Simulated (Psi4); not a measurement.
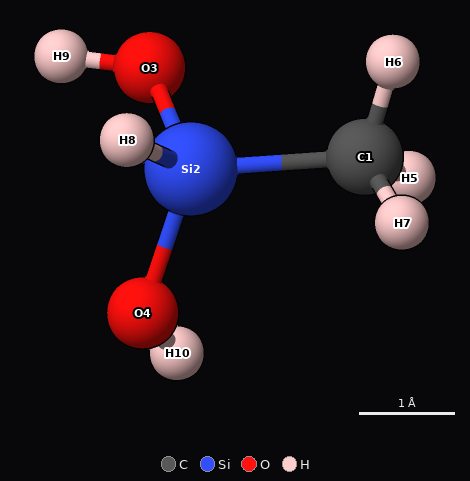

*The input geometry (ball-and-stick view, seen at a tilt; atoms are numbered from 1 in the order of the input).*

## Molecular dynamics, with input and output: CH6O2Si (part 1 of 2)

CH6O2Si, SMILES C[SiH](O)O, computed with MP2/aug-cc-pVDZ, RHF (Psi4 1.11).

The geometry comes from this level: PBE0-D4/def2-TZVP.

## Log
```
gradient() will perform analytic gradient computation.
    SCF Algorithm Type (re)set to DF.

   => Loading Basis Set <=

    Name: AUG-CC-PVDZ
    Role: ORBITAL
    Keyword: BASIS

         ---------------------------------------------------------
                                   SCF
                              RHF Reference
                        1 Threads,   1525 MiB Core
         ---------------------------------------------------------

  ==> Geometry <==

    Molecular point group: c1
    Full point group: C1

    Geometry (in Angstrom), charge = 0, multiplicity = 1:

       Center              X                  Y                   Z               Mass
    ------------   -----------------  -----------------  -----------------  -----------------
         C           -1.690750737799     0.466312509489    -0.210857236562    12.000000000000
         SI           0.117851152048     0.285500997541     0.163935910027    27.976926534650
         O            0.242898269130    -1.063277552192     1.125876078364    15.994914619570
         O            1.045736386067     0.145066635681    -1.232032340368    15.994914619570
         H           -2.144159948959    -0.451569148584    -0.627999496149     1.007825032230
         H           -2.280675353873     0.562295409540     0.746380758669     1.007825032230
         H           -1.861772968196     1.347399464289    -0.870313138344     1.007825032230
         H            0.783794582215     1.467262595703     0.818419680103     1.007825032230
         H            1.129123465784    -1.282511321506     1.436453062231     1.007825032230
         H            0.782089162117    -0.547930327726    -1.858335616540     1.007825032230

  Running in c1 symmetry.

  Rotational constants: A =      0.21441  B =      0.19625  C =      0.11982 [cm^-1]
  Rotational constants: A =   6427.71337  B =   5883.40830  C =   3592.15800 [MHz]
  Nuclear repulsion =  181.876572553567684

  Charge       = 0
  Multiplicity = 1
  Electrons    = 42
  Nalpha       = 21
  Nbeta        = 21

  ==> Algorithm <==

  SCF Algorithm Type is DF.
  DIIS enabled.
  MOM disabled.
  Fractional occupation disabled.
  Guess Type is SAD.
  Energy threshold   = 1.00e-10
  Density threshold  = 1.00e-10
  Integral threshold = 1.00e-12

  ==> Primary Basis <==

  Basis Set: AUG-CC-PVDZ
    Blend: AUG-CC-PVDZ
    Number of shells: 68
    Number of basis functions: 150
    Number of Cartesian functions: 158
    Spherical Harmonics?: true
    Max angular momentum: 2

   => Loading Basis Set <=

    Name: (AUG-CC-PVDZ AUX)
    Role: JKFIT
    Keyword: DF_BASIS_SCF

  ==> Integral Setup <==

  DFHelper Memory: AOs need 0.103 GiB; user supplied 1.118 GiB.
  SCF_SUBTYPE=INCORE selected. In-core MEM_DF algorithm will be used.
  Using in-core AOs.

  ==> MemDFJK: Density-Fitted J/K Matrices <==

    J tasked:                   Yes
    K tasked:                   Yes
    wK tasked:                   No
    Memory [MiB]:              1144
    Algorithm:                 Core
    Schwarz Cutoff:           1E-12
    Mask sparsity (%):       0.0000
    Fitting Condition:        1E-10

   => Auxiliary Basis Set <=

  Basis Set: (AUG-CC-PVDZ AUX)
    Blend: AUG-CC-PVDZ-JKFIT
    Number of shells: 196
    Number of basis functions: 578
    Number of Cartesian functions: 663
    Spherical Harmonics?: true
    Max angular momentum: 3

  Minimum eigenvalue in the overlap matrix is 3.2277185557E-04.
  Reciprocal condition number of the overlap matrix is 2.8608013054E-05.
    Using symmetric orthogonalization.

  ==> Pre-Iterations <==

  SCF Guess: Superposition of Atomic Densities via on-the-fly atomic UHF (no occupation information).

   -------------------------
    Irrep   Nso     Nmo
   -------------------------
     A        150     150
   -------------------------
    Total     150     150
   -------------------------

  ==> Iterations <==

                           Total Energy        Delta E     RMS |[F,P]|

   @DF-RHF iter SAD:  -479.02155718710475   -4.79022e+02   0.00000e+00
   @DF-RHF iter   1:  -479.92486948853889   -9.03312e-01   4.63132e-03 ADIIS/DIIS
   @DF-RHF iter   2:  -480.08252733204353   -1.57658e-01   2.74169e-03 ADIIS/DIIS
   @DF-RHF iter   3:  -480.14596158655024   -6.34343e-02   3.40429e-04 ADIIS/DIIS
   @DF-RHF iter   4:  -480.14784385152711   -1.88226e-03   1.14836e-04 ADIIS/DIIS
   @DF-RHF iter   5:  -480.14807601451798   -2.32163e-04   2.19008e-05 DIIS
   @DF-RHF iter   6:  -480.14808823858004   -1.22241e-05   4.24894e-06 DIIS
   @DF-RHF iter   7:  -480.14808880662019   -5.68040e-07   1.21447e-06 DIIS
   @DF-RHF iter   8:  -480.14808884341028   -3.67901e-08   5.66718e-07 DIIS
   @DF-RHF iter   9:  -480.14808884861975   -5.20947e-09   1.50614e-07 DIIS
   @DF-RHF iter  10:  -480.14808884921280   -5.93047e-10   3.50820e-08 DIIS
   @DF-RHF iter  11:  -480.14808884925202   -3.92220e-11   8.85020e-09 DIIS
   @DF-RHF iter  12:  -480.14808884925395   -1.93268e-12   2.28275e-09 DIIS
   @DF-RHF iter  13:  -480.14808884925458   -6.25278e-13   4.77703e-10 DIIS
   @DF-RHF iter  14:  -480.14808884925509   -5.11591e-13   1.83310e-10 DIIS
   @DF-RHF iter  15:  -480.14808884925424    8.52651e-13   6.83979e-11 DIIS
  Energy and wave function converged.

  ==> Post-Iterations <==

    Orbital Energies [Eh]
    ---------------------

    Doubly Occupied:

       1A    -68.831161     2A    -20.566600     3A    -20.563105
       4A    -11.224265     5A     -6.168913     6A     -4.276777
       7A     -4.275998     8A     -4.275137     9A     -1.348286
      10A     -1.324770    11A     -0.947588    12A     -0.749176
      13A     -0.699747    14A     -0.595883    15A     -0.577827
      16A     -0.571398    17A     -0.547463    18A     -0.529434
      19A     -0.494453    20A     -0.488319    21A     -0.446810

    Virtual:

      22A      0.032022    23A      0.047655    24A      0.050249
      25A      0.055190    26A      0.071858    27A      0.076177
      28A      0.082880    29A      0.092887    30A      0.102203
      31A      0.130491    32A      0.154169    33A      0.157127
      34A      0.167748    35A      0.183116    36A      0.197029
      37A      0.203226    38A      0.223520    39A      0.232233
      40A      0.237262    41A      0.253596    42A      0.257715
      43A      0.268176    44A      0.272480    45A      0.282572
      46A      0.284678    47A      0.310377    48A      0.325037
      49A      0.355139    50A      0.376612    51A      0.388044
      52A      0.391281    53A      0.418247    54A      0.429912
      55A      0.438562    56A      0.446762    57A      0.450040
      58A      0.462569    59A      0.471119    60A      0.477835
      61A      0.489858    62A      0.518299    63A      0.536440
      64A      0.555627    65A      0.558106    66A      0.576190
      67A      0.586010    68A      0.589709    69A      0.601463
      70A      0.618007    71A      0.621840    72A      0.648422
      73A      0.661343    74A      0.682360    75A      0.693970
      76A      0.697922    77A      0.718774    78A      0.727485
      79A      0.743116    80A      0.766162    81A      0.790662
      82A      0.817415    83A      0.842989    84A      0.903573
      85A      0.913476    86A      0.935484    87A      0.994483
      88A      1.025550    89A      1.035443    90A      1.051553
      91A      1.092334    92A      1.142654    93A      1.147584
      94A      1.152288    95A      1.181307    96A      1.207408
      97A      1.239195    98A      1.256288    99A      1.278229
     100A      1.325145   101A      1.375162   102A      1.407603
     103A      1.427128   104A      1.486964   105A      1.489403
     106A      1.522365   107A      1.607010   108A      1.635613
     109A      1.679623   110A      1.714508   111A      1.768308
     112A      1.795154   113A      1.820963   114A      1.857150
     115A      1.884855   116A      1.996056   117A      2.047336
     118A      2.076906   119A      2.086024   120A      2.117598
     121A      2.141693   122A      2.156966   123A      2.186731
     124A      2.202496   125A      2.212506   126A      2.302331
     127A      2.354109   128A      2.396008   129A      2.434601
     130A      2.487724   131A      2.524607   132A      2.536587
     133A      2.599494   134A      2.722647   135A      2.786526
     136A      2.848747   137A      2.900742   138A      2.951493
     139A      3.032537   140A      3.098598   141A      3.659869
     142A      3.697395   143A      3.712791   144A      3.732339
     145A      3.756126   146A      3.774814   147A      3.788965
     148A      3.830817   149A      4.243685   150A      4.263224

    Final Occupation by Irrep:
              A
    DOCC [    21 ]
    NA   [    21 ]
    NB   [    21 ]

  @DF-RHF Final Energy:  -480.14808884925424

   => Energetics <=

    Nuclear Repulsion Energy =            181.8765725535676836
    One-Electron Energy =               -1025.0431028939840417
    Two-Electron Energy =                 363.0184414911620934
    Total Energy =                       -480.1480888492542363

Computation Completed

Properties will be evaluated at   0.000000,   0.000000,   0.000000 [a0]

Properties computed using the SCF density matrix

 Multipole Moments:

 ------------------------------------------------------------------------------------
     Multipole            Electronic (a.u.)      Nuclear  (a.u.)        Total (a.u.)
 ------------------------------------------------------------------------------------

 L = 1.  Multiply by 2.5417464519 to convert [e a0] to [Debye]
 Dipole X            :          3.1799262           -3.3582552           -0.1783290
 Dipole Y            :         -1.2775808            1.0282914           -0.2492894
 Dipole Z            :          0.2328205           -0.3301078           -0.0972873
 Magnitude           :                                                    0.3215762

 ------------------------------------------------------------------------------------

	total time  =          2 seconds =       0.03 minutes

  //>>>>>>>>>>>>>>>>>>>>>>>>>>>>>>>>>>>//
  //               DFMP2               //
  //<<<<<<<<<<<<<<<<<<<<<<<<<<<<<<<<<<<//

   => Loading Basis Set <=

    Name: (AUG-CC-PVDZ AUX)
    Role: RIFIT
    Keyword: DF_BASIS_MP2

	 --------------------------------------------------------
	                          DF-MP2
	      2nd-Order Density-Fitted Moller-Plesset Theory
	              RMP2 Wavefunction,   1 Threads

	 --------------------------------------------------------

   => Auxiliary Basis Set <=

  Basis Set: (AUG-CC-PVDZ AUX)
    Blend: AUG-CC-PVDZ-RI
    Number of shells: 148
    Number of basis functions: 446
    Number of Cartesian functions: 518
    Spherical Harmonics?: true
    Max angular momentum: 3

	 --------------------------------------------------------
	                 NBF =   150, NAUX =   446
	 --------------------------------------------------------
	   CLASS    FOCC     OCC    AOCC    AVIR     VIR    FVIR
	   PAIRS       8      21      13     129     129       0
	 --------------------------------------------------------

  DFHelper Memory: AOs need 0.103 GiB; user supplied 1.118 GiB.
  SCF_SUBTYPE=INCORE selected. In-core MEM_DF algorithm will be used.
  Using in-core AOs.

         ------------------------------------------------------------
                                     CPHF
         ------------------------------------------------------------

  ==> Geometry <==

    Molecular point group: c1
    Full point group: C1

    Geometry (in Angstrom), charge = 0, multiplicity = 1:

       Center              X                  Y                   Z               Mass
    ------------   -----------------  -----------------  -----------------  -----------------
         C           -1.690750737799     0.466312509489    -0.210857236562    12.000000000000
         SI           0.117851152048     0.285500997541     0.163935910027    27.976926534650
         O            0.242898269130    -1.063277552192     1.125876078364    15.994914619570
         O            1.045736386067     0.145066635681    -1.232032340368    15.994914619570
         H           -2.144159948959    -0.451569148584    -0.627999496149     1.007825032230
         H           -2.280675353873     0.562295409540     0.746380758669     1.007825032230
         H           -1.861772968196     1.347399464289    -0.870313138344     1.007825032230
         H            0.783794582215     1.467262595703     0.818419680103     1.007825032230
         H            1.129123465784    -1.282511321506     1.436453062231     1.007825032230
         H            0.782089162117    -0.547930327726    -1.858335616540     1.007825032230

  Nuclear repulsion =  181.876572553567684
  Reference energy  = -480.148088849254236

  ==> Basis Set <==

  Basis Set: AUG-CC-PVDZ
    Blend: AUG-CC-PVDZ
    Number of shells: 68
    Number of basis functions: 150
    Number of Cartesian functions: 158
    Spherical Harmonics?: true
    Max angular momentum: 2

   Number of roots    =         1
   Preconditioning    =    JACOBI
   Convergence cutoff =     1E-06
   Maximum iterations =       100

  ==> MemDFJK: Density-Fitted J/K Matrices <==

    J tasked:                   Yes
    K tasked:                   Yes
    wK tasked:                   No
    Memory [MiB]:              1144
    Algorithm:                 Core
    Schwarz Cutoff:           1E-12
    Mask sparsity (%):       0.0000
    Fitting Condition:        1E-10

   => Auxiliary Basis Set <=

  Basis Set: (AUG-CC-PVDZ AUX)
    Blend: AUG-CC-PVDZ-JKFIT
    Number of shells: 196
    Number of basis functions: 578
    Number of Cartesian functions: 663
    Spherical Harmonics?: true
    Max angular momentum: 3

  ==> CPHF Iterations <==

  => Iterations <=

             Iter  Converged  Remaining    Residual
  CGR           1          0          1   1.286E-01
  CGR           2          0          1   2.225E-02
  CGR           3          0          1   5.926E-03
  CGR           4          0          1   1.740E-03
  CGR           5          0          1   4.559E-04
  CGR           6          0          1   1.586E-04
  CGR           7          0          1   4.965E-05
  CGR           8          0          1   1.107E-05
  CGR           9          0          1   2.439E-06
  CGR          10          1          0   6.580E-07

    CGRSolver converged.

  ==> DFCorrGrad: Density-Fitted Correlated Gradients <==

    Integrals threads:           1
    Memory [GiB]:            1.118
    Schwarz Cutoff:          0E+00
    Fitting Condition:       1E-10

   => Auxiliary Basis Set <=

  Basis Set: (AUG-CC-PVDZ AUX)
    Blend: AUG-CC-PVDZ-JKFIT
    Number of shells: 196
    Number of basis functions: 578
    Number of Cartesian functions: 663
    Spherical Harmonics?: true
    Max angular momentum: 3

	-----------------------------------------------------------
	 ==================> DF-MP2 Energies <====================
	-----------------------------------------------------------
	 Reference Energy          =    -480.1480888492542363 [Eh]
	 Singles Energy            =      -0.0000000000000000 [Eh]
	 Same-Spin Energy          =      -0.1649666350683498 [Eh]
	 Opposite-Spin Energy      =      -0.5005565493538509 [Eh]
	 Correlation Energy        =      -0.6655231844222007 [Eh]
	 Total Energy              =    -480.8136120336764634 [Eh]
	-----------------------------------------------------------
	 ================> DF-SCS-MP2 Energies <==================
	-----------------------------------------------------------
	 SCS Same-Spin Scale       =       0.3333333333333333 [-]
	 SCS Opposite-Spin Scale   =       1.2000000000000000 [-]
	 SCS Same-Spin Energy      =      -0.0549888783561166 [Eh]
	 SCS Opposite-Spin Energy  =      -0.6006678592246210 [Eh]
	 SCS Correlation Energy    =      -0.6556567375807376 [Eh]
	 SCS Total Energy          =    -480.8037455868349639 [Eh]
	-----------------------------------------------------------

  -Total Gradient:
     Atom            X                  Y                   Z
    ------   -----------------  -----------------  -----------------
       1        0.018600346551    -0.002132523110    -0.015318269355
       2       -0.004003815971    -0.019592605759     0.002440621049
       3        0.000129512167     0.018140591451    -0.013413855402
       4       -0.005594962919     0.004338804480     0.014120144997
       5       -0.006605956777    -0.002466913113     0.008105672487
       6       -0.010128852517    -0.007653203726     0.011455941222
       7        0.002765652897     0.008519450840    -0.005481292441
       8        0.006247105818     0.003956460871     0.002040521836
       9       -0.000500499734     0.000315850362    -0.000514984897
      10       -0.000908529518    -0.003425912294    -0.003434499498

	total time  =          5 seconds =       0.08 minutes
```

## Standard output
```
step   0  Epot  -13083.603978  Ekin  0.106916  Etot  -13083.497062 eV  T    82.7 K
step   1  Epot  -13083.602524  Ekin  0.105472  Etot  -13083.497052 eV  T    81.6 K
step   2  Epot  -13083.600218  Ekin  0.103179  Etot  -13083.497039 eV  T    79.8 K
step   3  Epot  -13083.597276  Ekin  0.100253  Etot  -13083.497023 eV  T    77.6 K
step   4  Epot  -13083.593960  Ekin  0.096955  Etot  -13083.497005 eV  T    75.0 K
step   5  Epot  -13083.590553  Ekin  0.093565  Etot  -13083.496987 eV  T    72.4 K
step   6  Epot  -13083.587333  Ekin  0.090361  Etot  -13083.496972 eV  T    69.9 K
step   7  Epot  -13083.584548  Ekin  0.087588  Etot  -13083.496960 eV  T    67.8 K
step   8  Epot  -13083.582390  Ekin  0.085438  Etot  -13083.496952 eV  T    66.1 K
step   9  Epot  -13083.580985  Ekin  0.084036  Etot  -13083.496949 eV  T    65.0 K
step  10  Epot  -13083.580380  Ekin  0.083429  Etot  -13083.496951 eV  T    64.5 K
step  11  Epot  -13083.580552  Ekin  0.083596  Etot  -13083.496956 eV  T    64.7 K
step  12  Epot  -13083.581413  Ekin  0.084448  Etot  -13083.496964 eV  T    65.3 K
step  13  Epot  -13083.582830  Ekin  0.085856  Etot  -13083.496974 eV  T    66.4 K
step  14  Epot  -13083.584646  Ekin  0.087662  Etot  -13083.496984 eV  T    67.8 K
step  15  Epot  -13083.586699  Ekin  0.089706  Etot  -13083.496993 eV  T    69.4 K
step  16  Epot  -13083.588841  Ekin  0.091840  Etot  -13083.497000 eV  T    71.1 K
step  17  Epot  -13083.590953  Ekin  0.093948  Etot  -13083.497005 eV  T    72.7 K
step  18  Epot  -13083.592956  Ekin  0.095949  Etot  -13083.497007 eV  T    74.2 K
step  19  Epot  -13083.594809  Ekin  0.097803  Etot  -13083.497006 eV  T    75.7 K
step  20  Epot  -13083.596514  Ekin  0.099510  Etot  -13083.497004 eV  T    77.0 K
step  21  Epot  -13083.598105  Ekin  0.101106  Etot  -13083.496999 eV  T    78.2 K
step  22  Epot  -13083.599646  Ekin  0.102652  Etot  -13083.496994 eV  T    79.4 K
step  23  Epot  -13083.601215  Ekin  0.104227  Etot  -13083.496988 eV  T    80.6 K
step  24  Epot  -13083.602903  Ekin  0.105921  Etot  -13083.496982 eV  T    81.9 K
step  25  Epot  -13083.604803  Ekin  0.107826  Etot  -13083.496977 eV  T    83.4 K
```

## Trajectory as extended XYZ (Å, eV, eV/Å), 21 of the 26 frames kept, from step=0 to step=25
```
10
Properties=species:S:1:pos:R:3:forces:R:3 step=0 energy=-13083.60408
C    -1.2930    0.3478   -0.1464   -0.0840  -0.0001   0.0254
Si    0.5175    0.1800    0.2068   -0.7029   1.3638   0.4463
O     0.6504   -1.1560    1.1608   -0.1796  -1.2836   0.8652
O     1.4250    0.0585   -1.1616    1.0330   0.1373  -1.1993
H    -1.6811   -0.5498   -0.6356   -0.1007  -0.2494  -0.1402
H    -1.8534    0.4891    0.7808   -0.1672   0.0384   0.2587
H    -1.4844    1.2038   -0.7974   -0.0517   0.2417  -0.1864
H     1.0886    1.3699    0.8847    0.0370   0.0811   0.0244
H     1.5215   -1.3669    1.4998    0.2925  -0.0892   0.1282
H     1.1921   -0.6276   -1.7889   -0.0765  -0.2399  -0.2221
```

Cost: the Psi4 run behind this (10 atoms in its input) took 3.1 min of wall time on one thread of Intel Xeon Platinum 8488C (Sapphire Rapids). The host was shared with other jobs.
